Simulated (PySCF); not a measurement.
## Atomic calculation, with input and output: F⁺

- system: F⁺, configuration 1s2 2s1 2p4 3s1, multiplicity 5.
- method: unrestricted PBE0, aug-cc-pVQZ, non-relativistic, point nucleus (PySCF)

Input file:
```python
from pyscf import gto, scf, dft, mp, cc
import basis_set_exchange as bse
mol = gto.M(atom="F 0 0 0", charge=1, spin=4, symmetry="D2h",
            basis=gto.basis.parse(bse.get_basis("aug-cc-pVQZ", elements=["F"], fmt="nwchem")))
mf = dft.UKS(mol, xc="PBE0")
mf.irrep_nelec = {'Ag': (3, 1), 'B1u': (1, 0), 'B2u': (1, 1), 'B3u': (1, 0)}
mf.kernel()
```

The script is an equivalent of what the driver set up; the driver started from orbitals of its own, so the log can be shorter than this script's would be, and it computed the properties (radii, ⟨L²⟩, response) afterwards. It held the occupations shell by shell, which the script's counts by irreducible representation don't always enforce.

Hardware: 1 CPU thread, shared host.

Output (extracts):
```
damping factor = 0
level_shift factor = 0
DIIS = <class 'pyscf.scf.diis.CDIIS'>
diis_start_cycle = 1
diis_space = 10
diis_damp = 0
SCF conv_tol = 1e-09
SCF conv_tol_grad = None
number electrons alpha = 6  beta = 2
XC functionals = PBE0
    C. Adamo and V. Barone.,  J. Chem. Phys. 110, 6158 (1999)
    M. Ernzerhof and G. E. Scuseria.,  J. Chem. Phys. 110, 5029 (1999)
cycle= 1 E= -97.5616225084258  delta_E= -0.00498  |g|= 0.0114  |ddm|= 0.201
cycle= 2 E= -97.5616623318143  delta_E= -3.98e-05  |g|= 0.00156  |ddm|= 0.0217
cycle= 3 E= -97.5616636188292  delta_E= -1.29e-06  |g|= 0.000443  |ddm|= 0.00541
cycle= 4 E= -97.5616636763766  delta_E= -5.75e-08  |g|= 6.39e-05  |ddm|= 0.000765
cycle= 5 E= -97.5616636795415  delta_E= -3.16e-09  |g|= 5.41e-06  |ddm|= 0.000216
cycle= 6 E= -97.5616636795977  delta_E= -5.62e-11  |g|= 9.17e-07  |ddm|= 2.15e-05
converged SCF energy = -97.5616636795977  <S^2> = 6.0013233  2S+1 = 5.0005293
```

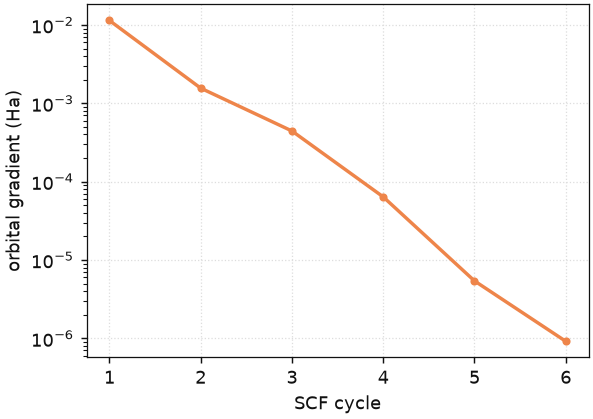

Fig. 1: Convergence: orbital gradient against the SCF cycle. The residual falls at every step. It goes from 0.011 to 9.2×10⁻⁷ in 6 steps.

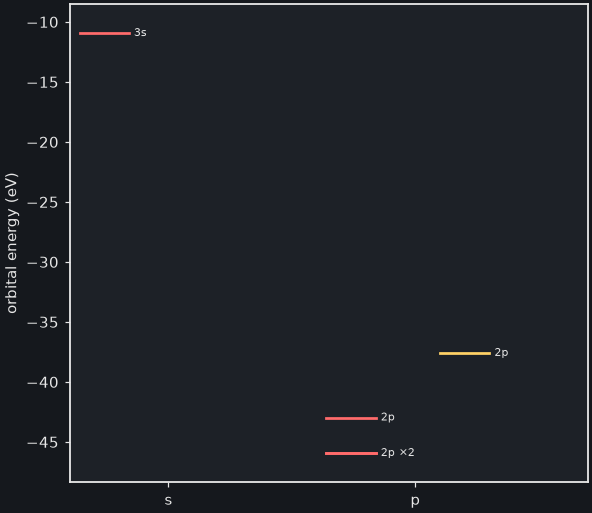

Fig. 2: Orbital energies of the mean field, from the top down to −45.9 eV, by angular momentum, α spin at the left of each column and β at the right; ×n counts the orbitals under one label. Empty levels that the record names by l alone aren't drawn. The highest filled orbital is 3s α at −10.9 eV, the lowest empty one s β at −49.0 eV.

Summary:

- outcome: converged
- total energy: −97.561664 hartree
- kinetic energy: 97.411325 hartree
- ⟨S²⟩: 6.001
- ⟨L²⟩: 2.01
- SCF iterations: 6
- CPU time: 0.78 s (integrals apart)

Notes:

The driver held the occupations shell by shell, and empty s levels lie below the filled 2p. This is not the ground configuration of the species.
